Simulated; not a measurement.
# HfSSe/HfSSe (1T bilayer): band edges against the vacuum level

How far do hybrids and GW move each band edge of HfSSe/HfSSe (1T bilayer) on an absolute scale?

Program: an electronic-structure code. Level of theory: density functionals and G0W0, plane waves, PAW, Coulomb interaction cut off across the vacuum. Results are calculated unless marked as measured.

## 1. Starting point

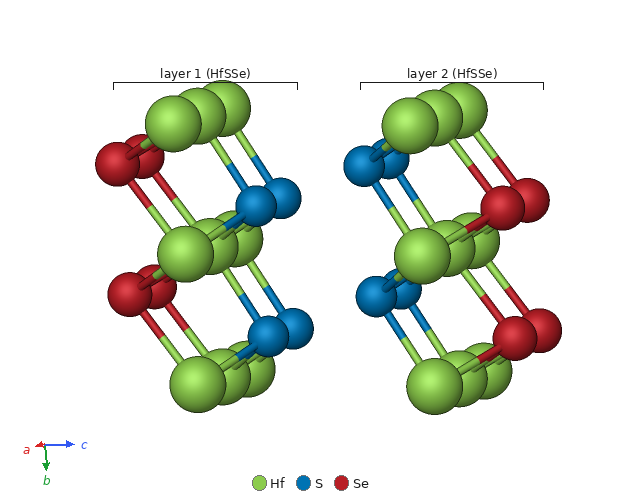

The starting structure, seen from the side, with the c axis across the page (hafnium green, sulfur blue, selenium red). 2×2×1 cells are drawn. Some periodic images of atoms are drawn too.

The cell holds 6 atoms: 2 Hf, 2 S and 2 Se. Cell: a = 3.675 Å, b = 3.675 Å, c = 41.100 Å, α = 90.0°, β = 90.0°, γ = 120.0°. Regions: layer 1 (HfSSe), 3 atoms (1 Hf, 1 S and 1 Se); layer 2 (HfSSe), 3 atoms (1 Hf, 1 S and 1 Se). Vacuum lies along c.

The structure was relaxed with PBE-D3(BJ). The runs that relaxed it are not among those shown. Spin-orbit coupling is left out unless a step names it. The Coulomb interaction is cut off across the vacuum.

## 2. PBE, 6×6×1 mesh

The cheap functional maps the bands first; the places of the edges decide which points the dearer methods must see.

This step: DFT, PBE, plane waves, PAW; PAW set soft_1.

input.yaml reads:

```yaml
crystal:
  lattice:
    - [3.6753559901, 0.0, 0.0]
    - [-1.837677995, 3.1829516553, 0.0]
    - [0.0, 0.0, 41.1]
  atoms:
    - { symbol: Hf, position: [0.0, 0.0, 0.4308815374] }
    - { symbol: S, position: [0.3333333333, 0.6666666667, 0.4648873815] }
    - { symbol: Se, position: [0.6666666667, 0.3333333333, 0.3911806764] }
    - { symbol: Hf, position: [0.0, 0.0, 0.5691184626] }
    - { symbol: S, position: [0.6666666667, 0.3333333333, 0.5351126185] }
    - { symbol: Se, position: [0.3333333333, 0.6666666667, 0.6088193236] }
  periodic: [true, true, false]
kpoints:
  mp_grid: { grid: [6, 6, 1] }
  band_path:
    path:
      - [0, 0, 0]
      - [0.5, 0, 0]
      - [0.3333333333333, 0.3333333333333, 0]
      - [0, 0, 0]
    npoints: 10
hamiltonian:
  xc: pbe
  pseudopotentials: { kind: paw, paw: { folder: soft_1 } }
scf:
  occupations: { method: fermi_dirac, width: 0.02 }
  n_extra_bands: 6
output:
  eigenvalues: true
  write_density: true
  write_potential: true
  elf: true
  volumetric_format: npy
```

Started as:

```console
> dft run input.yaml --threads 4 --pin off --max-ram 17510MiB --backend cpu --events-out ev --progress --plain --runs-dir out
```

Numbers of over 12 decimals in the logs are rounded to 6 here.

Output:

```text
scf.n_extra_bands = 6 over 48 filled bands (N_el = 96.0): the run solves 54 bands
Engine: dft, aarch64-unknown-linux-gnu
Pseudopotentials: kind: paw
Pseudopotential: Hf, paw, valence charge 26, recommended cutoff 420 eV (normal), soft_1/Hf.paw
Pseudopotential: S, paw, valence charge 6, recommended cutoff 420 eV (normal), soft_1/S.paw
Pseudopotential: Se, paw, valence charge 16, recommended cutoff 420 eV (normal), soft_1/Se.paw
Functional definition: PBE
  parameter kappa = 0.804
  parameter beta = 0.066725
  exchange = pbe_x(kappa = kappa, mu = beta*pi^2/3)
  correlation = pbe_c(beta = beta)
Crystal: 6 atoms, lattice volume = 480.808 Å³
Basis set: ecut = 420 eV, 9365 PW (Γ)
Bands: 54, of which v1, the nominal top of the filled ones, is band 48 counted from 1 (47 counted from 0)
Symmetry: 12 space group operations
Space group: P-3m1 (ITA 164), of the structure as read, at distance tolerance 7.8e-5 Å
k-points: 7 of 36
Non-local potential: Hf, projectors of the file, l = 0: 3, l = 1: 2, l = 2: 2, l = 3: 3
Non-local potential: S, projectors of the file, l = 0: 2, l = 1: 2, l = 2: 1
Non-local potential: Se, projectors of the file, l = 0: 2, l = 1: 2, l = 2: 3, l = 3: 1
PAW form: soft (Blöchl's): semilocal exchange-correlation on the pseudo side does not see the compensation charge
PAW one-centre angular grid: Hf, 590 points (default); XC on 64 Gauss nodes
PAW one-centre angular grid: S, 110 points (default); XC on 64 Gauss nodes
PAW one-centre angular grid: Se, 590 points (default); XC on 64 Gauss nodes
Initial density: superposition of atomic densities (neutral atoms: chi_scale 0, normalization atom)
Initial wavefunctions: pseudopotential atomic-orbital guess
Functional: x = pbe(κ = 0.804, μ = 0.219515), c = pbe(β = 0.066725)
SCF iter   1: F=—  HF=-44196.760944 eV  |F-HF|=—  |Δ(HF+E_count)|=         —  Δρ=2.56e-2  dr2=5.04e0  ethr=3.10e-3  ⟨swp⟩=13.1  Hψ=2076  notcnv=0
preconditioner: auto → Resta (q_TF=auto, 2.086 Å⁻¹)  ε∞=2.5  [insulator: Δε(μ)=1.447 eV  Ē_g=10.847 eV  σ=0.020 eV  W_gap=1.00  n_scr=80 (ndim 8)  ℏωp=13.1 eV  f_vac=0.696  D(μ)=0.00/eV (n_scr^D=0)  ε∞_Penn≈2.5  vacuum switching on, ρ_ref=8.5e-3 e/Å³]
SCF iter   2: F=—  HF=-44195.461812 eV  |F-HF|=—  |Δ(HF+E_count)|=    1.30e0  Δρ=1.04e-2  dr2=6.46e-1  ethr=3.10e-3  ⟨swp⟩=4.6  Hψ=818  notcnv=0  defer=14
SCF iter   3: F=—  HF=-44195.353915 eV  |F-HF|=—  |Δ(HF+E_count)|=   1.08e-1  Δρ=5.48e-3  dr2=1.53e-1  ethr=6.72e-4  ⟨swp⟩=3.0  Hψ=752  notcnv=0  defer=14
SCF iter   4: F=—  HF=-44195.348932 eV  |F-HF|=—  |Δ(HF+E_count)|=   4.98e-3  Δρ=2.25e-3  dr2=4.63e-2  ethr=1.59e-4  ⟨swp⟩=3.9  Hψ=825  notcnv=0  defer=14
SCF iter   5: F=—  HF=-44195.350222 eV  |F-HF|=—  |Δ(HF+E_count)|=   1.29e-3  Δρ=1.15e-3  dr2=3.08e-2  ethr=4.83e-5  ⟨swp⟩=4.3  Hψ=724  notcnv=0  defer=12
SCF iter   6: F=—  HF=-44195.348213 eV  |F-HF|=—  |Δ(HF+E_count)|=   2.01e-3  Δρ=3.99e-4  dr2=1.86e-3  ethr=3.21e-5  ⟨swp⟩=3.9  Hψ=587  notcnv=0  defer=10
SCF iter   7: F=—  HF=-44195.348058 eV  |F-HF|=—  |Δ(HF+E_count)|=   1.55e-4  Δρ=1.39e-4  dr2=2.09e-4  ethr=1.93e-6  ⟨swp⟩=3.3  Hψ=759  notcnv=0  defer=10
SCF iter   8: F=—  HF=-44195.348075 eV  |F-HF|=—  |Δ(HF+E_count)|=   1.74e-5  Δρ=5.42e-5  dr2=1.20e-5  ethr=2.18e-7  ⟨swp⟩=2.9  Hψ=761  notcnv=0  defer=10
SCF iter   9: F=—  HF=-44195.348278 eV  |F-HF|=—  |Δ(HF+E_count)|=   2.03e-4  Δρ=1.49e-5  dr2=1.24e-6  ethr=1.25e-8  ⟨swp⟩=3.1  Hψ=868  notcnv=0  defer=10
SCF iter  10: F=-44195.348280 eV  HF=-44195.348280 eV  |F-HF|=3.84e-8  |Δ(HF+E_count)|=   1.10e-6  Δρ=4.15e-6  dr2=7.74e-8  ethr=1.04e-10  ⟨swp⟩=13.0  Hψ=2054  notcnv=0
SCF 1 converged in 10 iterations: F = -44195.348280 eV  dr2 = 7.74e-8
[...]
NSCF: frozen V_eff on 31 k-points
WARN: The output density's exchange-correlation potential varies sharply where the density is thin. Do not read a vacuum level from v_tot or v_xc, or from such a field of the output density. On a cell that repeats whose density bears no net charge and no dipole along the vacuum's axis use v_es (v_loc + v_h of the components); under efield.dipole_correction with no amplitude use v_es + v_field, which holds any externa [...]
SCF converged after 10 iterations
Free energy (F): -44195.348280 eV
Harris-Foulkes:  -44195.348280 eV  (|F-HF|=3.84e-8)
Internal energy: -44195.348280 eV  (E = F + TS)
E sigma→0 (E₀):  -44195.348280 eV
Fermi energy:    -5.382518 eV
--- Per-component energies (eV) ---
  E_band       = -2613.196057
  E_kinetic    = 1243.686559
  E_local      = -478096.065066  (includes V_loc(G=0)·N_el)
  E_nonlocal   = -518.886272
  E_hartree    = 238063.117478
  E_xc         = -880.762717
  E_vxc        = -855.251280  (∫ρ·V_xc dr)
  E_paw        = -20871.746593  (= ΣΔE_a)
  E_vpaw       = -512.896682  (= ΣTr[D̂ρ^β])
  E_aug_tail   = -0.000585  (compensation charges beyond the density's cutoff)
  E_ewald      = 216865.308917
  E_smearing   = -0.000000  (= −TS)
  E_closure    = -0.000000  (closes the sum)
  Σ components = -44195.348280   (vs F -44195.348280, Δ=0.00e0)
--- Band table (eV; the first three rows and the last of 7) ---
  k-point 0: bands = [... 44 lower, -5.7754, -5.7754, -5.7067, -5.7067, -4.1629, -4.1629, -4.1275, -4.1275, ... 2 higher]
  k-point 1: bands = [... 44 lower, -6.7648, -6.4101, -6.3360, -6.3317, -4.3183, -4.2908, -3.3686, -3.3479, ... 2 higher]
  k-point 2: bands = [... 44 lower, -7.2051, -6.8650, -6.8199, -6.7971, -4.8550, -4.8025, -2.5680, -2.5137, ... 2 higher]
  k-point 6: bands = [... 44 lower, -8.0673, -7.8267, -7.8267, -7.8166, -3.4953, -3.3074, -2.8435, -2.8435, ... 2 higher]
```

Run time: 9.1 s. Hardware: 4 threads of Arm Neoverse V1, shared host; peak memory 1 GiB.

Reading the cycles: dr2 is the Hartree energy of the density residual (eV), the measure of convergence; HF is the Harris–Foulkes estimate of the energy, which meets the free energy F at convergence.

This step gave:

* filled bands: 48
* gap: 0.6563 eV
* valence top at: Γ
* conduction bottom at: M
* least direct gap: 1.544 eV
* cell height: 41.10 Å
* thickness between outer atoms: 8.945 Å
* ionisation potential (top face): 5.707 eV
* electron affinity (top face): 5.050 eV

The gap is indirect, with the least direct gap 0.89 eV higher.

Table of planar mean of the electrostatic potential energy by height above the sheet's middle:

```
height above the sheet's middle (Å)  planar mean of the electrostatic potential energy (eV)
                              -10.0                                                 -5.3e-5
                               -7.5                                                -0.00482
                               -5.0                                                   -6.30
                               -2.5                                                   -14.1
                                0.0                                                  -0.866
                                2.5                                                   -14.1
                                5.0                                                   -6.30
                                7.5                                                -0.00482
                               10.0                                                 -5.3e-5
```

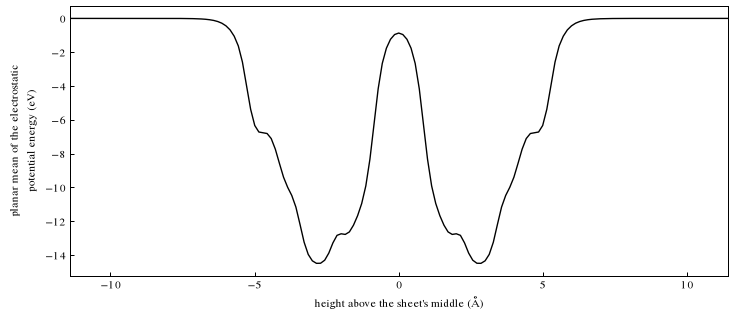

Planar mean of the electrostatic potential energy, plotted against height above the sheet's middle.

## 3. HSE06, 6×6×1 mesh

The screened hybrid is the usual rung above semilocal functionals: a quarter of exact exchange, cut off beyond a few ångström.

This step: DFT, HSE06, plane waves, PAW; PAW set soft_1.

Changes to input.yaml since step 2:

```diff
@@ -16,13 +16,9 @@
   band_path:
-    path:
-      - [0, 0, 0]
-      - [0.5, 0, 0]
-      - [0.3333333333333, 0.3333333333333, 0]
-      - [0, 0, 0]
-    npoints: 10
+    path: [[0.0, 0.0, 0.0], [0.5, 0.0, 0.0], [0.3333333333, 0.3333333333, 0.0]]
+    npoints: 1
 hamiltonian:
-  xc: pbe
+  xc: hse06
   pseudopotentials: { kind: paw, paw: { folder: soft_1 } }
 scf:
-  occupations: { method: fermi_dirac, width: 0.02 }
+  occupations: { method: fixed }
   n_extra_bands: 6
```

Output:

```text
[...]
davidson cushion auto → on  (no smearing: the cushion is to keep the highest requested band from converging to the state above it; pin scf.eigensolver.cushion to override)
Crystal: 6 atoms, lattice volume = 480.808 Å³
Basis set: ecut = 420 eV, 9365 PW (Γ)
Bands: 54, of which v1, the nominal top of the filled ones, is band 48 counted from 1 (47 counted from 0)
[... 1 set-up line left out ...]
[...]
k-points: 7 of 36
[...]
iter 1 solved again at ethr=5.48e-3 eV; its pass at ethr=1.00e-1 eV (dr2=5.26e0 eV) is discarded
[...]
SCF iter   8: F=-44195.347643 eV  HF=-44195.347644 eV  |F-HF|=9.82e-7  |Δ(HF+E_count)|=   6.63e-5  Δρ=5.97e-5  dr2=9.43e-6  ethr=2.03e-7  ⟨swp⟩=4.0  Hψ=1081  notcnv=0
SCF 1 stopped early in 8 iterations: F = -44195.347643 eV  dr2 = 9.43e-6
[...]
NSCF: frozen V_eff on 3 k-points
[...]
hybrid SCF converged: 2 outer / 12 inner (+8 warm-up), last move |dexx| = 4.29e-6 eV, tail = 2.42e-7 eV
Stability not checked: this state was not tested for a lower state beside it, because the functional holds exact exchange (a hybrid, or Hartree-Fock), whose exchange loop this test does not read (fock_operator; see scf.lower_state_search)
Free energy (F): -44200.593670 eV
Frozen-core exchange: fock
[...]
Internal energy: -44200.593670 eV  (E = F + TS)
E sigma→0 (E₀):  -44200.593670 eV
Fermi energy:    -6.300099 eV
[...]
--- Band table (eV; the first three rows and the last of 7) ---
  k-point 0: bands = [... 44 lower, -6.3713, -6.3713, -6.3001, -6.3001, -3.9088, -3.9088, -3.8691, -3.8691, ... 2 higher]
  k-point 1: bands = [... 44 lower, -7.4636, -7.0263, -6.9866, -6.9428, -4.1002, -4.0631, -3.0647, -3.0364, ... 2 higher]
  k-point 2: bands = [... 44 lower, -7.9495, -7.5731, -7.5371, -7.5022, -4.6869, -4.6485, -2.1442, -2.0801, ... 2 higher]
  k-point 6: bands = [... 44 lower, -8.9355, -8.6917, -8.6393, -8.6393, -3.1771, -2.9465, -2.4771, -2.4771, ... 2 higher]
  the weakly bound empty levels are not read free of the cell's end (exact_exchange)
```

Wall time 3.2 min (4 threads); peak memory 9 GiB.

Numbers from this step:

```
gap                             : 1.388 eV
valence top at                  : Γ
conduction bottom at            : M
least direct gap                : 2.391 eV
cell height                     : 41.10 Å
thickness between outer atoms   : 8.945 Å
ionisation potential (top face) : 6.300 eV
electron affinity (top face)    : 4.912 eV
exact-exchange fraction         : 0.25
```

The gap stands +0.73 eV against PBE.

## 4. G0W0@PBE, 334 bands, 6×6×1 mesh

G0W0 replaces the xc potential by the self-energy, built once from these orbitals. Only a window of levels is corrected, while the sums run over the empty bands that the input names. This step takes PAW set soft_1 files.

This step: G0W0 on PBE, plane waves, PAW; PAW set soft_1.

Changes to input.yaml since step 3:

```diff
@@ -15,7 +15,4 @@
   mp_grid: { grid: [6, 6, 1] }
-  band_path:
-    path: [[0.0, 0.0, 0.0], [0.5, 0.0, 0.0], [0.3333333333, 0.3333333333, 0.0]]
-    npoints: 1
 hamiltonian:
-  xc: hse06
+  xc: pbe
   pseudopotentials: { kind: paw, paw: { folder: soft_1 } }
@@ -23,8 +20,7 @@
   occupations: { method: fixed }
-  n_extra_bands: 6
-output:
-  eigenvalues: true
-  write_density: true
-  write_potential: true
-  elf: true
-  volumetric_format: npy
+gw:
+  n_empty_bands: 286
+  ecut_chi: 41
+  qp_bands: [v2, c2]
+  qp_kpoints: band_edges
+  screening: { model: contour_deformation }
```

Output:

```text
[...]
Crystal: 6 atoms, lattice volume = 480.808 Å³
Basis set: ecut = 420 eV, 9365 PW (Γ)
Bands: 58, of which v1, the nominal top of the filled ones, is band 48 counted from 1 (47 counted from 0)
[... 1 set-up line left out ...]
[...]
k-points: 7 of 36
[...]
1    50     -4.2908   -10.5318    -4.0842   -15.3381  0.7290    -3.5455    -3.5687  root
[...]
3    47     -6.9112   -17.9286     2.3471   -15.3521  0.7182    -7.1430    -7.1406  root
     3    48     -6.8284   -18.0227     2.3383   -15.4625  0.7212    -7.0524    -7.0504  root
     3    49     -5.0504   -10.2045    -3.6167   -14.4525  0.7362    -4.4034    -4.4190  root
     3    50     -4.9727   -10.3754    -3.5472   -14.5671  0.7352    -4.3114    -4.3282  root
[key lines of the parts left out:]
SCF converged after 11 iterations
Free energy (F): -44195.348279 eV
Fermi energy:    -5.706769 eV
```

The job ended after 2.5 min (4 threads; peak memory 2.5 GiB).

Numbers from this step:

| Quantity | Value |
| --- | --- |
| bands summed | 334 |
| plane waves in the screening matrix | 253 |
| G0W0 gap on the mesh | 1.370 eV |
| k of the valence top | 0, 0, 0 |
| k of the conduction bottom | 0, -0.5, 0 |
| starting gap on the mesh | 0.6564 eV |
| least direct G0W0 gap on the computed points | 2.397 eV |

The gap on the mesh goes from 0.66 eV to 1.37 eV, a correction of +0.71 eV. Between the two edge states, bare exchange in place of the xc potential would open the gap by 6.18 eV, and correlation takes back 5.46 eV.

## 5. G0W0@PBE, 757 bands, 6×6×1 mesh

Another rung: the empty bands reach about as high as the screening cutoff, so the two stay in balance.

Changes to input.yaml since step 4:

```diff
@@ -20,5 +20,6 @@
   occupations: { method: fixed }
+  convergence: { dr2_threshold: 1.0e-10 }
 gw:
-  n_empty_bands: 286
-  ecut_chi: 41
+  n_empty_bands: 709
+  ecut_chi: 75.0
   qp_bands: [v2, c2]
```

Output:

```text
[...]
Crystal: 6 atoms, lattice volume = 480.808 Å³
Basis set: ecut = 420 eV, 9365 PW (Γ)
Bands: 58, of which v1, the nominal top of the filled ones, is band 48 counted from 1 (47 counted from 0)
[... 1 set-up line left out ...]
[...]
k-points: 7 of 36
[...]
1    50     -4.2906   -10.5318    -4.3116   -15.3381  0.7237    -3.7859    -3.7960  root
[...]
3    47     -6.9111   -17.9286     2.0856   -15.3521  0.7118    -7.4128    -7.4020  root
     3    48     -6.8283   -18.0227     2.0721   -15.4625  0.7147    -7.3267    -7.3163  root
     3    49     -5.0502   -10.2045    -3.8273   -14.4525  0.7313    -4.6234    -4.6296  root
     3    50     -4.9725   -10.3755    -3.7634   -14.5671  0.7299    -4.5378    -4.5443  root
[key lines of the parts left out:]
SCF converged after 15 iterations
Free energy (F): -44195.348280 eV
Fermi energy:    -5.706571 eV
```

It took 12 min on 4 threads; peak memory 6.2 GiB.

This step gave:

```
bands summed                                 : 757
plane waves in the screening matrix          : 749
G0W0 gap on the mesh                         : 1.462 eV
k of the valence top                         : 0, 0, 0
k of the conduction bottom                   : 0, -0.5, 0
starting gap on the mesh                     : 0.6564 eV
least direct G0W0 gap on the computed points : 2.466 eV
```

Against the run with 6×6×1 mesh, 286 empty bands, screening to 41 eV, PAW set soft_1 files, the gap moves by +0.09 eV.

## 6. Edges on one scale

Energies in eV below the vacuum level of the top face. Times are wall times on 4 threads of Arm Neoverse V1, shared host, good to a factor of about two.

| level | mesh | ionisation potential | electron affinity | difference | time |
| --- | --- | --- | --- | --- | --- |
| PBE | 6×6×1 | 5.71 | 5.05 | 0.66 | 9.1 s |
| HSE06 | 6×6×1 | 6.30 | 4.91 | 1.39 | 3.2 min |
| G0W0@PBE, 334 bands | 6×6×1 | 5.79 | 4.42 | 1.37 | 2.5 min |
| G0W0@PBE, 757 bands | 6×6×1 | 6.09 | 4.63 | 1.46 | 12 min |

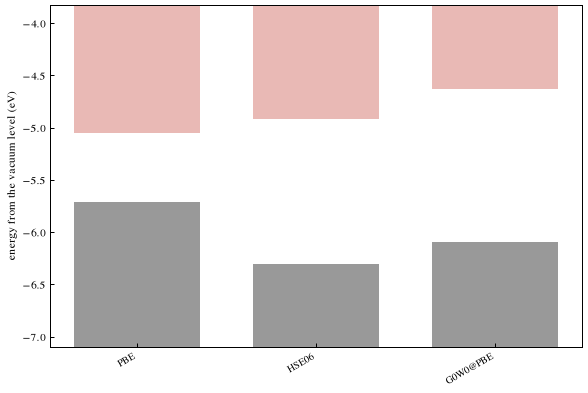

Valence (lower) and conduction (upper) bands against the vacuum level.

## 7. What came out

| Property | Result |
| --- | --- |
| PBE | IP 5.71 eV, EA 5.05 eV |
| HSE06 | IP 6.30 eV, EA 4.91 eV |
| G0W0@PBE, 757 bands (short of the band limit) | IP 6.09 eV, EA 4.63 eV |
| estimated G0W0 limit | IP 6.33 eV, EA 4.80 eV |
| known limits | not at the basis limit; coarse mesh for a sheet; no spin-orbit coupling |

From 334 to 757 bands the ionisation potential grows by +0.30 eV while the gap changes by +0.09 eV. A line in one over the bands estimates limits of 6.33 eV and 4.80 eV. Against PBE, G0W0 at that limit moves the valence edge by −0.62 eV and the conduction edge by +0.25 eV. Absolute G0W0 levels, the valence edge above all, usually converge more slowly with bands than the gap, and all values hold for this one mesh. The mesh in the plane is coarse for a sheet; gap and any exciton binding can still move on denser ones. The many-body steps are scalar-relativistic: spin-orbit coupling is not in them.

[Paths, hosts, dates, memory and timing lines, banners, echoed tables and standing remarks are left out of the program output.]

[Logs are printed without paths, hosts, clocks, repeated set-up lines and the standing remarks that a program may print on its own settings, such as how far it seeks lower states.]

[Runs of the session that timed out or met a known fault of the program may be left out.]

[Cells called generated may have been cut or substituted from an entry of the Crystallography Open Database or the Materials Project.]

[Hosts, paths, dates, database ids (printed as entryN), source tags and the programs' standing remarks are cut or masked in the printed files.]
